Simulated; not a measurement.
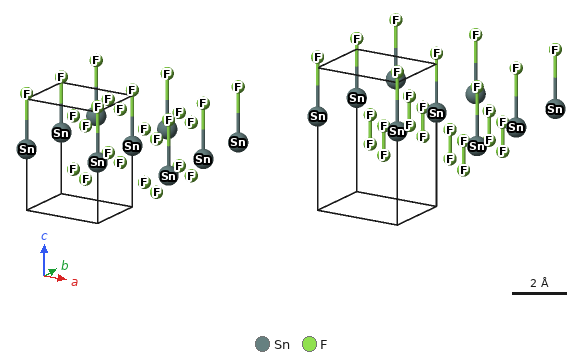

Two geometries of solid SnF$_{5}$ (a generated structure, set up in P6mm) (coarse preliminary run), drawn at one scale. One is the start of a relaxation, the other its converged end. Style: ball-and-stick. Shown: the cell of the calculation, repeated 2 × 2 × 1 with one cell outlined, from a free direction.

Level of theory: DFT PBE, scalar-relativistic, plane waves, PAW. Set-up: plane-wave cutoff 420 eV; k-point mesh 6 × 6 × 4; occupations gaussian; smearing width 0.1 eV; no spin polarisation; cell and atoms relaxed; force threshold 0.04 eV/Å; at most 70 steps.

Question: Which of the two is the end point?

Answer: The left one is the relaxed one. The largest moves relative to the cell, 0.73 Å, are those of F atoms. Largest moves by element: F 0.73 Å, Sn 0.47 Å. The volume changes by −38.1 %, with a = b 4.572 → 4.068 Å (−11.0 %), c 5.446 → 4.255 Å (−21.9 %). Some distances before and after: F–Sn 3.176 → 2.127 Å, F–F 1.118 → 2.039 Å, F–Sn 2.269 → 2.127 Å. New bonds form: F–Sn (3.18 → 2.13 Å). Bonds break: F–F (1.12 → 2.04 Å). The space group (tolerance 0.01 Å) goes from P6mm (No. 183) to P6/mmm (No. 191). Over 17 accepted moves (21 points after the start) the energy falls by 2303 meV per atom. The largest force component goes from 28 to 0.00087 eV/Å. Pressure: 42.93 GPa at the start and −0.13 GPa at the end. The line search rejected the trial steps at points 10, 13 of the run. The SCF was repeated twice at an unchanged geometry on a basis and grid sized afresh for the cell, which shifted the energy by 5.1 meV per atom at most.

Limits of the set-up: an odd number of electrons was run without spin polarisation, which fails if the electron would localise.

Cost: the PBE cell relaxation behind this (6 atoms in its input) took 70 s of wall time on one thread of Intel Xeon 6975P-C (Granite Rapids), with a peak memory of 0.42 GiB. The command was `dft run input.yaml --threads 1 --pin off --max-ram 2560MiB --backend cpu --events-out ev --progress --plain --runs-dir out`. The host was shared with other jobs. The program was a development build.
